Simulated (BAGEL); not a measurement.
# CH5BClN (SMILES CNBCl) at PBE0/def2-SVP (density fitting with qzvpp-jkfit)

Aim: the energy change on altering one bond length of CH5BClN at PBE0/def2-SVP (density fitting with qzvpp-jkfit), from 2 runs. 

Program for the calculation: BAGEL 1.2.2.

3 further runs of the same task are left out: 1 that didn't finish, 2 set aside as unsound or not needed.

### Step 1. The molecule

CH5BClN has 9 atoms, charge 0, and is taken as a singlet. SMILES: `CNBCl`. The shape is that of a PBE0-D4/def2-TZVP optimisation. This is one conformer, not always the lowest.

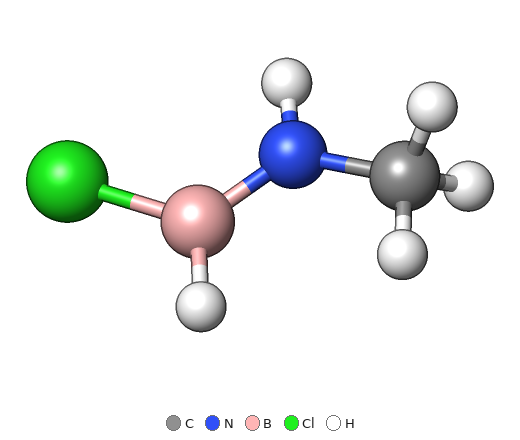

The structure, seen from a chosen angle (carbon grey, nitrogen blue, boron pink, chlorine green, hydrogen white).

### Step 2. The energy at PBE0/def2-SVP (density fitting with qzvpp-jkfit)

input.json reads:

```json
{ "bagel": [

{
  "title": "molecule",
  "basis": "svp",
  "df_basis": "qzvpp-jkfit",
  "angstrom": "true",
  "geometry": [
    { "atom": "C", "xyz": [    0.510100,    0.482100,   -0.973400 ] },
    { "atom": "N", "xyz": [   -0.407900,   -0.226000,   -0.111700 ] },
    { "atom": "B", "xyz": [   -0.261100,   -0.415200,    1.248200 ] },
    { "atom": "Cl", "xyz": [   -1.495300,   -1.314500,    2.144800 ] },
    { "atom": "H", "xyz": [    0.907000,   -0.170400,   -1.756500 ] },
    { "atom": "H", "xyz": [    0.027900,    1.338900,   -1.452800 ] },
    { "atom": "H", "xyz": [    1.346700,    0.849900,   -0.380000 ] },
    { "atom": "H", "xyz": [   -1.220500,   -0.605500,   -0.573900 ] },
    { "atom": "H", "xyz": [    0.681600,    0.014200,    1.838200 ] }
  ]
},
{ "title": "ks", "xc_func": "pbe0" },
{ "title": "print", "file": "orbitals.molden", "orbitals": "true" }

]}
```

Launch:

```sh
$ BAGEL_NUM_THREADS=1 BAGEL input.json > input.out
```

Output:

```text
* using 1 threads per process

  ===============================================================
  ===============================================================

  *** Geometry ***

  { "atom" : "C", "xyz" : [      0.963949,      0.911037,     -1.839459 ] },
  { "atom" : "N", "xyz" : [     -0.770819,     -0.427078,     -0.211082 ] },
  { "atom" : "B", "xyz" : [     -0.493407,     -0.784614,      2.358756 ] },
  { "atom" : "Cl", "xyz" : [     -2.825707,     -2.484045,      4.053085 ] },
  { "atom" : "H", "xyz" : [      1.713982,     -0.322009,     -3.319304 ] },
  { "atom" : "H", "xyz" : [      0.052723,      2.530154,     -2.745394 ] },
  { "atom" : "H", "xyz" : [      2.544894,      1.606078,     -0.718096 ] },
  { "atom" : "H", "xyz" : [     -2.306411,     -1.144229,     -1.084514 ] },
  { "atom" : "H", "xyz" : [      1.288037,      0.026834,      3.473695 ] },

  Number of auxiliary basis functions:      445

  Since a DF basis is specified, we compute 2- and 3-index integrals:
    o Being stored without compression. Storage requirement is 0.026 GB

  Number of basis functions:       85
  Number of electrons      :       40

    * METHOD: MOLECULE                             0.20

  *** Kohn-Sham DFT ***

    * Removing 16571 points whose weight is below 1.00e-10
    * Grid points: 117583

  === Nuclear Repulsion ===
   139.5267325477

       - DIIS with orbital gradients will be used.

  === KS iteration (pbe0 / svp) ===
      0       -537.01147892          0.10394105           0.34
      1       -503.49553125          0.21626409           0.33
      2       -474.81147440          0.15419905           0.33
      3       -539.16575729          0.17678348           0.33
      4       -558.31088015          0.09713419           0.33
      5       -579.93701758          0.02972720           0.34
      6       -580.44187473          0.00619330           0.33
      7       -580.45717222          0.00399409           0.33
      8       -580.46324858          0.00169328           0.33
      9       -580.46543997          0.00060754           0.33
     10       -580.46558198          0.00021837           0.34
     11       -580.46559877          0.00007664           0.33
     12       -580.46560136          0.00000731           0.34
     13       -580.46560139          0.00000293           0.33
     14       -580.46560139          0.00000079           0.33
     15       -580.46560139          0.00000026           0.33
     16       -580.46560139          0.00000005           0.33
     17       -580.46560139          0.00000004           0.34
     18       -580.46560139          0.00000001           0.33
     19       -580.46560139          0.00000000           0.33
    * SCF iteration converged.

    * Permanent dipole moment:
           (   -0.230402,    -0.349361,     1.066209) a.u.

    * METHOD: KS                                   7.33

    * METHOD: PRINT                                0.02

  ===============================================================
```

Run time: 7.8 s. Hardware: 1 thread of Arm Neoverse V1, shared host; peak memory 0.46 GiB.

### Step 3. The distorted shape

input.json reads:

```json
{ "bagel": [

{
  "title": "molecule",
  "basis": "svp",
  "df_basis": "qzvpp-jkfit",
  "angstrom": "true",
  "geometry": [
    { "atom": "C", "xyz": [    0.488085,    0.510473,   -1.177338 ] },
    { "atom": "N", "xyz": [   -0.429915,   -0.197627,   -0.315638 ] },
    { "atom": "B", "xyz": [   -0.261100,   -0.415200,    1.248200 ] },
    { "atom": "Cl", "xyz": [   -1.495300,   -1.314500,    2.144800 ] },
    { "atom": "H", "xyz": [    0.884985,   -0.142027,   -1.960438 ] },
    { "atom": "H", "xyz": [    0.005885,    1.367273,   -1.656738 ] },
    { "atom": "H", "xyz": [    1.324685,    0.878273,   -0.583938 ] },
    { "atom": "H", "xyz": [   -1.242515,   -0.577127,   -0.777838 ] },
    { "atom": "H", "xyz": [    0.681600,    0.014200,    1.838200 ] }
  ]
},
{ "title": "ks", "xc_func": "pbe0" },
{ "title": "print", "file": "orbitals.molden", "orbitals": "true" }

]}
```

Launch:

```sh
$ BAGEL_NUM_THREADS=1 BAGEL input.json > input.out
```

Output:

```text
* using 1 threads per process

  ===============================================================
  ===============================================================

  *** Geometry ***

  { "atom" : "C", "xyz" : [      0.922347,      0.964654,     -2.224846 ] },
  { "atom" : "N", "xyz" : [     -0.812422,     -0.373461,     -0.596469 ] },
  { "atom" : "B", "xyz" : [     -0.493407,     -0.784614,      2.358756 ] },
  { "atom" : "Cl", "xyz" : [     -2.825707,     -2.484045,      4.053085 ] },
  { "atom" : "H", "xyz" : [      1.672379,     -0.268392,     -3.704691 ] },
  { "atom" : "H", "xyz" : [      0.011121,      2.583772,     -3.130781 ] },
  { "atom" : "H", "xyz" : [      2.503292,      1.659695,     -1.103483 ] },
  { "atom" : "H", "xyz" : [     -2.348013,     -1.090612,     -1.469901 ] },
  { "atom" : "H", "xyz" : [      1.288037,      0.026834,      3.473695 ] },

  Number of auxiliary basis functions:      445

  Since a DF basis is specified, we compute 2- and 3-index integrals:
    o Being stored without compression. Storage requirement is 0.026 GB

  Number of basis functions:       85
  Number of electrons      :       40

    * METHOD: MOLECULE                             0.20

  *** Kohn-Sham DFT ***

    * Removing 16151 points whose weight is below 1.00e-10
    * Grid points: 118003

  === Nuclear Repulsion ===
   134.6024559042

       - DIIS with orbital gradients will be used.

  === KS iteration (pbe0 / svp) ===
      0       -533.51998388          0.11212378           0.35
      1       -471.77464365          0.23995638           0.33
      2       -464.30541972          0.14506259           0.33
      3       -532.88203575          0.17156560           0.33
      4       -555.86282208          0.09826057           0.33
      5       -578.54310859          0.05370023           0.33
      6       -580.12713787          0.02377040           0.33
      7       -580.37505766          0.00986369           0.33
      8       -580.43378712          0.00334757           0.33
      9       -580.44094280          0.00123481           0.33
     10       -580.44190123          0.00017939           0.33
     11       -580.44191401          0.00012086           0.34
     12       -580.44192033          0.00002307           0.33
     13       -580.44192057          0.00001270           0.33
     14       -580.44192070          0.00000316           0.33
     15       -580.44192070          0.00000060           0.34
     16       -580.44192070          0.00000031           0.34
     17       -580.44192070          0.00000008           0.33
     18       -580.44192070          0.00000001           0.34
     19       -580.44192070          0.00000000           0.33
    * SCF iteration converged.

    * Permanent dipole moment:
           (   -0.174823,    -0.256392,     0.765934) a.u.

    * METHOD: KS                                   7.34

    * METHOD: PRINT                                0.02

  ===============================================================
```

It took 7.8 s on 1 thread of Arm Neoverse V1, shared host; peak memory 0.46 GiB.

### Step 4. What came out

Level: PBE0/def2-SVP (density fitting with qzvpp-jkfit).

| quantity | value |
| --- | --- |
| first shape: total energy | -580.46560 Eh |
| first shape: dipole moment | 2.91 D |
| first shape: HOMO energy | -7.68 eV |
| first shape: LUMO energy | 0.61 eV |
| first shape: HOMO–LUMO gap | 8.28 eV |
| distorted shape: total energy | -580.44192 Eh |
| distorted shape: dipole moment | 2.10 D |
| distorted shape: HOMO energy | -7.09 eV |
| distorted shape: LUMO energy | -0.22 eV |
| distorted shape: HOMO–LUMO gap | 6.87 eV |
| energy change with the N2–B3 bond stretched from 1.381 to 1.588 Å | 0.644 eV |

With the N2–B3 bond stretched from 1.381 to 1.588 Å the energy rises by 0.64 eV (62.2 kJ/mol). The first shape isn't relaxed at this level, so the change isn't measured from a minimum.
